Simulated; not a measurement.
Single-point calculation of W$_{2}$Se$_{3}$

W$_{2}$Se$_{3}$ (5 atoms in the cell), computed with DFT PBE, scalar-relativistic, plane waves, PAW, spin-polarised.

The structure was built on a prototype by a generator; it need not be a known phase. It belongs to a series of runs on one base structure; here: A-type sesquioxide type (P-3m1, No. 164). Figures and captions count atoms from 1; the log counts them from 0 in places.

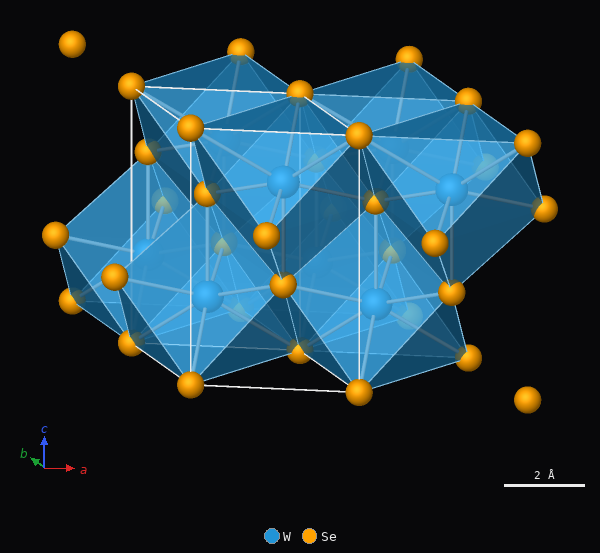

Figure 1. The structure as given in the input (polyhedral view of the cell of the calculation, repeated 2 × 2 × 1, seen slightly off an axis; polyhedra are completed across the faces of the cell).

Input:
```yaml
crystal:
  lattice:
    - [4.3110163543, 0.0, 0.0]
    - [-2.1555081772, 3.733449679, 0.0]
    - [0.0, 0.0, 6.7072411807]
  atoms:
    - { symbol: W, position: [0.3333333333, 0.6666666667, 0.245] }
    - { symbol: W, position: [0.6666666667, 0.3333333333, 0.755] }
    - { symbol: Se, position: [0.0, 0.0, 0.0] }
    - { symbol: Se, position: [0.3333333333, 0.6666666667, 0.645] }
    - { symbol: Se, position: [0.6666666667, 0.3333333333, 0.355] }
basis:
  ecutwfc: 420
kpoints:
  mp_grid: { grid: [6, 6, 4] }
hamiltonian:
  xc: pbe
scf:
  occupations: { method: gaussian, width: 0.1 }
  lower_state_search: "off"
output:
  forces: true
  stress: true
  eigenvalues: true
  populations: true
magnetization:
  spin_polarized: true
```

Launched with:
```bash
dft run input.yaml --threads 1 --pin off --max-ram 2560MiB --backend cpu --events-out ev --progress --plain --runs-dir out
```

The program's output:
```
band count auto-derived: 47 (N_el = 76.0; filled up to band 38; 46 by the electrons, moments and atoms)
Engine: dft, x86_64-unknown-linux-gnu
Pseudopotentials: kind: paw
Pseudopotential: W, paw, valence charge 14, recommended cutoff 420 eV (normal), W.paw
Pseudopotential: Se, paw, valence charge 16, recommended cutoff 420 eV (normal), Se.paw
Functional definition: PBE
  parameter kappa = 0.804
  parameter beta = 0.06672455060314922
  exchange = pbe_x(kappa = kappa, mu = beta*pi^2/3)
  correlation = pbe_c(beta = beta)
Crystal: 5 atoms, lattice volume = 107.953 Å³
Basis set: ecut = 420 eV, 2129 PW (Γ), exchange–correlation on 60×60×90 points (8 copies of the dense FFT grid, shifted against one another)
Bands: 47, of which v1, the nominal top of the filled ones, is band 38 counted from 1 (37 counted from 0)
Symmetry: 12 space group operations
Space group: P-3m1 (ITA 164), of the structure as read, at distance tolerance 4.8e-5 Å
k-points: 24 of 144
Non-local potential: W, projectors of the file, l = 0: 3, l = 1: 2, l = 2: 2, l = 3: 1
Non-local potential: Se, projectors of the file, l = 0: 2, l = 1: 2, l = 2: 3, l = 3: 1
PAW form: soft (Blöchl's): semilocal exchange-correlation on the pseudo side does not see the compensation charge
PAW one-centre angular grid: W, 590 points (default); XC on 64 Gauss nodes
PAW one-centre angular grid: Se, 590 points (default); XC on 64 Gauss nodes
Initial density: superposition of atomic densities (chi_scale 0.1, normalization cell, long waves kept (reshape's long-wave potential 0.01 eV rms))
Initial wavefunctions: pseudopotential atomic-orbital guess
Functional: x = pbe(κ = 0.804, μ = 0.2195149727645171), c = pbe(β = 0.06672455060314922)
iter 1 solved again at ethr=1.44e-3 eV; its pass at ethr=3.10e-3 eV (dr2=1.09e0 eV) is discarded
SCF iter   1: F=—  HF=-37173.742081 eV  |F-HF|=—  |Δ(HF+E_count)|=         —  Δρ=1.90e-2 (↑1.90e-2 ↓1.90e-2)  dr2=1.09e0  dr2_m=0.00e0  M=0.000 μB ∫|m|=0.000 μB  β_m=0.30  ethr=1.44e-3  ⟨swp⟩=1.0  Hψ=5608  notcnv=0
preconditioner: auto → Kerker (q_TF=auto, 2.573 Å⁻¹)  [metal: Δε(μ)=0.011 eV  Ē_g=7.608 eV  σ=0.100 eV  W_gap=0.06  n_scr=34 (ndim 8)  ℏωp=19.6 eV  f_vac=0.013  D(μ)=7.73/eV (n_scr^D=96)]
spin=Collinear: Kerker preconditioning applied to the charge; magnetization (m = ρ↑ − ρ↓) channel mixes plain (no charge-response kernel on spin).
SCF iter   2: F=—  HF=-37170.180195 eV  |F-HF|=—  |Δ(HF+E_count)|=    3.56e0  Δρ=5.56e-2 (↑5.56e-2 ↓5.18e-2)  dr2=4.33e-1  dr2_m=2.76e0  M=6.324 μB ∫|m|=6.343 μB  ethr=1.44e-3  ⟨swp⟩=1.9  Hψ=1170  notcnv=0
Mixer restart at iter 2: flushing history
SCF iter   3: F=—  HF=-37173.453933 eV  |F-HF|=—  |Δ(HF+E_count)|=         —  Δρ=1.79e-2 (↑1.70e-2 ↓1.79e-2)  dr2=4.20e-1  dr2_m=1.86e-1  M=4.141 μB ∫|m|=4.384 μB  β_m=0.30  ethr=5.70e-4  ⟨swp⟩=3.8  Hψ=5481  notcnv=0  defer=14
SCF iter   4: F=—  HF=-37173.511927 eV  |F-HF|=—  |Δ(HF+E_count)|=   5.80e-2  Δρ=1.43e-2 (↑1.37e-2 ↓1.43e-2)  dr2=2.72e-1  dr2_m=1.20e-1  M=3.937 μB ∫|m|=4.219 μB  β_m=0.58  ethr=5.52e-4  ⟨swp⟩=1.1  Hψ=2647  notcnv=0  defer=35
SCF iter   5: F=—  HF=-37173.614167 eV  |F-HF|=—  |Δ(HF+E_count)|=   1.02e-1  Δρ=3.48e-3 (↑3.42e-3 ↓3.48e-3)  dr2=1.94e-2  dr2_m=7.96e-3  M=3.251 μB ∫|m|=3.611 μB  β_m=0.82  ethr=3.58e-4  ⟨swp⟩=2.1  Hψ=2963  notcnv=0  defer=35
SCF iter   6: F=—  HF=-37173.633196 eV  |F-HF|=—  |Δ(HF+E_count)|=   1.90e-2  Δρ=2.00e-3 (↑2.00e-3 ↓1.82e-3)  dr2=2.49e-3  dr2_m=2.99e-3  M=2.948 μB ∫|m|=3.267 μB  β_m=0.91  ethr=2.56e-5  ⟨swp⟩=2.0  Hψ=3019  notcnv=0  defer=35
SCF iter   7: F=—  HF=-37173.644458 eV  |F-HF|=—  |Δ(HF+E_count)|=   1.13e-2  Δρ=1.57e-3 (↑1.57e-3 ↓1.57e-3)  dr2=6.97e-4  dr2_m=2.19e-3  M=2.643 μB ∫|m|=2.930 μB  β_m=0.96  ethr=3.28e-6  ⟨swp⟩=2.2  Hψ=3647  notcnv=0  defer=37
SCF iter   8: F=—  HF=-37173.649871 eV  |F-HF|=—  |Δ(HF+E_count)|=   5.41e-3  Δρ=1.49e-3 (↑1.49e-3 ↓1.28e-3)  dr2=6.81e-4  dr2_m=1.69e-3  M=2.447 μB ∫|m|=2.721 μB  β_m=0.48  ethr=9.17e-7  ⟨swp⟩=2.1  Hψ=4128  notcnv=0  defer=47
SCF iter   9: F=—  HF=-37173.655565 eV  |F-HF|=—  |Δ(HF+E_count)|=   5.69e-3  Δρ=5.65e-4 (↑5.55e-4 ↓5.65e-4)  dr2=4.11e-4  dr2_m=2.42e-4  M=2.206 μB ∫|m|=2.449 μB  β_m=0.86  ethr=8.97e-7  ⟨swp⟩=2.9  Hψ=4224  notcnv=0  defer=53
SCF iter  10: F=—  HF=-37173.655560 eV  |F-HF|=—  |Δ(HF+E_count)|=   5.14e-6  Δρ=6.25e-4 (↑6.25e-4 ↓6.14e-4)  dr2=1.33e-4  dr2_m=3.36e-4  M=2.126 μB ∫|m|=2.335 μB  β_m=0.87  ethr=5.41e-7  ⟨swp⟩=2.5  Hψ=4278  notcnv=0  defer=71
SCF iter  11: F=—  HF=-37173.655894 eV  |F-HF|=—  |Δ(HF+E_count)|=   3.34e-4  Δρ=3.70e-4 (↑3.70e-4 ↓3.37e-4)  dr2=6.68e-5  dr2_m=1.09e-4  M=2.188 μB ∫|m|=2.419 μB  β_m=0.84  ethr=1.75e-7  ⟨swp⟩=2.8  Hψ=4268  notcnv=0  defer=85
SCF iter  12: F=—  HF=-37173.655982 eV  |F-HF|=—  |Δ(HF+E_count)|=   8.82e-5  Δρ=2.82e-4 (↑2.82e-4 ↓2.50e-4)  dr2=3.55e-5  dr2_m=6.10e-5  M=2.180 μB ∫|m|=2.409 μB  β_m=0.92  ethr=8.79e-8  ⟨swp⟩=2.0  Hψ=2719  notcnv=0  defer=88
SCF iter  13: F=—  HF=-37173.656064 eV  |F-HF|=—  |Δ(HF+E_count)|=   8.19e-5  Δρ=1.37e-4 (↑1.37e-4 ↓1.28e-4)  dr2=7.49e-6  dr2_m=1.53e-5  M=2.169 μB ∫|m|=2.394 μB  β_m=0.83  ethr=4.67e-8  ⟨swp⟩=2.0  Hψ=3102  notcnv=0  defer=88
SCF iter  14: F=—  HF=-37173.656088 eV  |F-HF|=—  |Δ(HF+E_count)|=   2.37e-5  Δρ=4.15e-5 (↑4.15e-5 ↓3.62e-5)  dr2=5.45e-7  dr2_m=1.33e-6  M=2.162 μB ∫|m|=2.385 μB  β_m=0.76  ethr=9.85e-9  ⟨swp⟩=2.0  Hψ=4026  notcnv=0  defer=88
iter 15 did not close the SCF: its close was put off for a magnetic moment that had not settled (scf_convergence_deferred on its scf_iter line)
SCF iter  15: F=-37173.656090 eV  HF=-37173.656090 eV  |F-HF|=1.36e-8  |Δ(HF+E_count)|=   2.16e-6  Δρ=3.24e-6 (↑3.24e-6 ↓2.98e-6)  dr2=2.96e-8  dr2_m=4.65e-9  M=2.160 μB ∫|m|=2.381 μB  β_m=0.88  ethr=1.32e-10  ⟨swp⟩=8.2  Hψ=10108  notcnv=0
SCF iter  16: F=-37173.656090 eV  HF=-37173.656090 eV  |F-HF|=3.86e-10  |Δ(HF+E_count)|=   2.36e-8  Δρ=8.96e-7 (↑8.11e-7 ↓8.96e-7)  dr2=4.89e-9  dr2_m=1.23e-10  M=2.159 μB ∫|m|=2.381 μB  ethr=3.89e-11  ⟨swp⟩=2.0  Hψ=6648  notcnv=0
SCF 1 converged in 16 iterations: F = -37173.656090 eV  dr2 = 4.89e-9
  greatest PAW one-centre occupation: 1.000 electrons in one spin orbital (limit 2), on the Se atom at site 4 (counted from 0), in its partial waves of l = 2
```

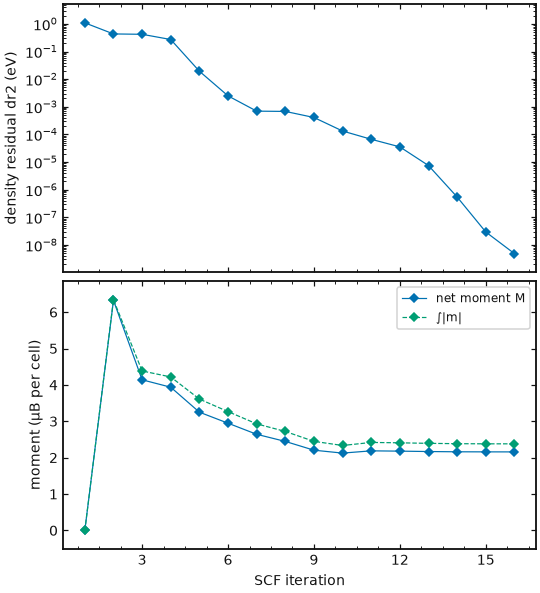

Figure 2. Convergence of the self-consistent field: density residual dr2 and magnetic moment against the SCF iteration. The residual falls at every step. The net moment goes from 0.0 to 2.2 μB per cell, with excursions between 0.0 and 6.3 on the way.

```
SCF converged after 16 iterations
Magnetization: 2.1594 μB (39.0797 up, 36.9203 down)
Absolute magnetization: 2.3722 μB (∫|ρ↑−ρ↓|, with the PAW one-centre terms)
Spin contamination: 0.0327 ħ² per cell (⟨S²⟩ above its minimum at these occupations)
Per-site moments (μB) at R_I (Å): [(0.7629026089200533, 1.070856492717785), (0.7629026089200533, 1.070856492717785), (0.034432247820170805, 1.230281076071925), (-0.03692190957092541, 1.070856492717785), (-0.03692190957092558, 1.070856492717785)]
Free energy (F): -37173.656090 eV
Harris-Foulkes:  -37173.656090 eV  (|F-HF|=3.86e-10)
Internal energy: -37173.628263 eV  (E = F + TS)
E sigma→0 (E₀):  -37173.642177 eV
Entropy (-TS):   -0.027826 eV (-5.565 meV/atom)
Fermi energy:    13.008810 eV
--- Per-component energies (eV) ---
  E_band       = -1401.788439
  E_kinetic    = 1247.081891
  E_local      = -8631.451130  (includes V_loc(G=0)·N_el)
  E_nonlocal   = -1776.888651
  E_hartree    = 4061.971263
  E_xc         = -839.944068
  E_vxc        = -763.889518  (∫ρ·V_xc dr)
  E_paw        = -22863.469122  (= ΣΔE_a)
  E_vpaw       = 399.418854  (= ΣTr[D̂ρ^β])
  E_aug_tail   = -0.001908  (compensation charges beyond the density's cutoff)
  E_ewald      = -8370.926540
  E_smearing   = -0.027826  (= −TS)
  E_closure    = 0.000000  (closes the sum)
  Σ components = -37173.656090   (vs F -37173.656090, Δ=0.00e0)
--- Forces (eV/Å), atoms counted from 1 ---
  atom   1  W     -0.00000000     0.00000000    -0.12154425
  atom   2  W      0.00000000    -0.00000000     0.12154425
  atom   3  Se    -0.00000000     0.00000000    -0.00000000
  atom   4  Se    -0.00000000     0.00000000    -0.36621386
  atom   5  Se     0.00000000    -0.00000000     0.36621386
  max |Σ_I F_I| component: 5.78e-18 eV/Å
--- Stress (GPa, compression-positive) ---
       -8.704607      -0.000000      -0.000000
       -0.000000      -8.704607       0.000000
       -0.000000       0.000000      -7.991503
  P = ⅓ Tr σ = -8.4669 GPa (-84.669 kbar)
--- Band table (eV; the first three rows and the last of 48) ---
  k-point 0 ↑: bands = ["-61.7166", "-61.7163", "-35.8049", "-35.8026", "-35.7985", "-35.7985", "-35.7968", "-35.7968", "-35.7875", "-35.7875", "-35.7857", "-35.7857", "-35.4074", "-35.4074", "-35.3989", "-35.3989", "-35.3929", "-26.0891", "-26.0683", "-25.9904", "-25.9904", "-25.9869", "-25.9869", "-2.4642", "-0.6392", "-0.3119", "7.6117", "7.6117", "7.6852", "7.9473", "7.9473", "8.0332", "10.7149", "10.7149", "11.3223", "11.3223", "11.5169", "12.2894", "12.7853", "12.7853", "13.5557", "14.6972", "14.6972", "14.8080", "16.6518", "16.6518", "17.0321"]
  k-point 1 ↑: bands = ["-61.7166", "-61.7163", "-35.8049", "-35.8026", "-35.7985", "-35.7985", "-35.7968", "-35.7968", "-35.7875", "-35.7875", "-35.7857", "-35.7857", "-35.4074", "-35.4074", "-35.3989", "-35.3989", "-35.3929", "-26.0862", "-26.0712", "-25.9899", "-25.9899", "-25.9873", "-25.9873", "-2.3461", "-1.1180", "0.0823", "7.0495", "7.3816", "7.3816", "8.2738", "8.2738", "8.7714", "10.5640", "10.5640", "10.8016", "11.5945", "11.5945", "12.2998", "12.2998", "12.8754", "13.7734", "15.2560", "15.2560", "15.6390", "16.5922", "16.5922", "16.6987"]
  k-point 2 ↑: bands = ["-61.7165", "-61.7164", "-35.8049", "-35.8026", "-35.7985", "-35.7985", "-35.7968", "-35.7968", "-35.7875", "-35.7875", "-35.7857", "-35.7857", "-35.4074", "-35.4074", "-35.3989", "-35.3989", "-35.3929", "-26.0807", "-26.0767", "-25.9890", "-25.9890", "-25.9882", "-25.9882", "-2.1651", "-1.4759", "0.2943", "6.7268", "7.2585", "7.2585", "8.5019", "8.5019", "9.3396", "10.2166", "10.4995", "10.4995", "11.7232", "11.7232", "11.9804", "11.9804", "12.9254", "14.8111", "15.7137", "15.7137", "15.8455", "16.7538", "16.7538", "16.9023"]
  k-point 23 ↓: bands = ["-61.3094", "-61.3094", "-35.8124", "-35.8124", "-35.8088", "-35.8067", "-35.8067", "-35.8054", "-35.7943", "-35.7929", "-35.7929", "-35.7918", "-35.3988", "-35.3988", "-35.3949", "-35.3949", "-35.3915", "-25.4918", "-25.4918", "-25.4685", "-25.4685", "-25.4668", "-25.4667", "-1.0604", "-1.0604", "-0.3686", "6.3271", "6.3271", "6.9304", "9.0851", "9.2807", "9.2807", "9.8156", "9.8156", "9.9186", "12.4849", "12.9199", "13.3538", "13.3538", "13.9013", "14.0785", "14.0785", "15.3284", "15.3284", "16.1136", "17.8872", "17.8872"]
--- Löwdin populations: 5 sites ---
  site symbol       q [e]    m [muB]
     0      W     13.6220     1.1121
     1      W     13.6220     1.1121
     2     Se     16.4450     0.0545
     3     Se     15.9839    -0.0747
     4     Se     15.9839    -0.0747
  spilling = 0.004517 (of n_electrons = 76.000000)
```

File populations.tsv:
```
# site	symbol	l	j	q_up	q_dn
# orbitals = lowdin
# n_electrons = 76.000000
# spilling = 0.004517
0	W	0_5S	-	0.994177	0.994212
0	W	0_6S	-	0.368218	0.334049
0	W	1_5P	-	2.996413	2.996438
0	W	2_5D	-	3.008247	1.930263
1	W	0_5S	-	0.994177	0.994212
1	W	0_6S	-	0.368218	0.334049
1	W	1_5P	-	2.996413	2.996438
1	W	2_5D	-	3.008247	1.930263
2	Se	0_4S	-	0.933117	0.929349
2	Se	1_4P	-	2.316700	2.265942
2	Se	2_3D	-	4.999927	4.999915
3	Se	0_4S	-	0.882461	0.881915
3	Se	1_4P	-	2.072214	2.147468
3	Se	2_3D	-	4.999918	4.999897
4	Se	0_4S	-	0.882461	0.881915
4	Se	1_4P	-	2.072214	2.147468
4	Se	2_3D	-	4.999918	4.999897
```

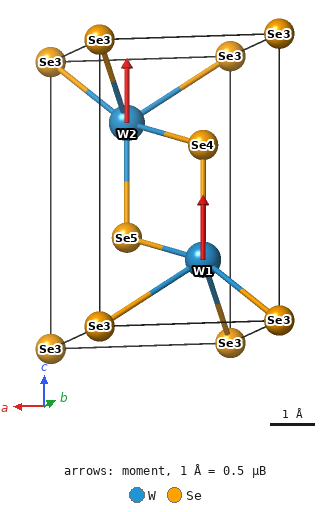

Figure 3. Magnetic moments of the sites as red arrows (ball-and-stick view of the cell of the calculation, seen at an oblique angle; atoms are numbered from 1 in the order of the input); small moments hardly show. The run is collinear, so the axis drawn is arbitrary. Site moments: W1, W2 (0.76 μB). They are counted near the atoms and needn't add up to the moment of the cell.

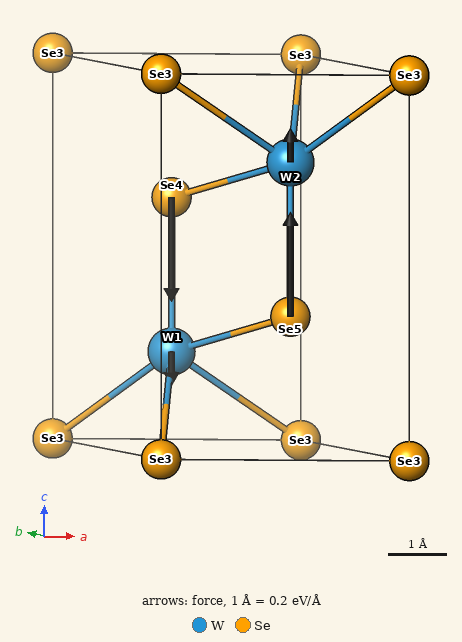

Figure 4. Forces on the atoms as black arrows (ball-and-stick view of the cell of the calculation, seen at an oblique angle; atoms are numbered from 1 in the order of the input). The largest act on Se4, Se5 (0.37 eV/Å); W1, W2 (0.12 eV/Å). The geometry is not a stationary point of this energy.

Summary:

| quantity | value |
| --- | --- |
| outcome | converged |
| space group (tolerance 0.01 Å) | P-3m1 (164) |
| electrons treated | 76 |
| free energy | −37173.6561 eV |
| Fermi energy | 13.009 eV |
| gap on the k-point mesh | none (metallic) |
| net moment of the cell | 2.16 μB |
| integrated absolute moment | 2.37 μB |
| pressure | −8.47 GPa |
| largest force (length of the vector) | 0.366 eV/Å |
| hardware | 1 thread of Intel Xeon (Sapphire Rapids), 176 GiB of memory available, shared host |
| wall time | 18 s |
| peak memory | 0.52 GiB |

Remarks:

Warnings of the run: spin is on but no starting moments are given. Spin–orbit coupling is left out, which matters for W. The cell is under a tension of 8.5 GPa at this level, so it is not at its equilibrium volume.
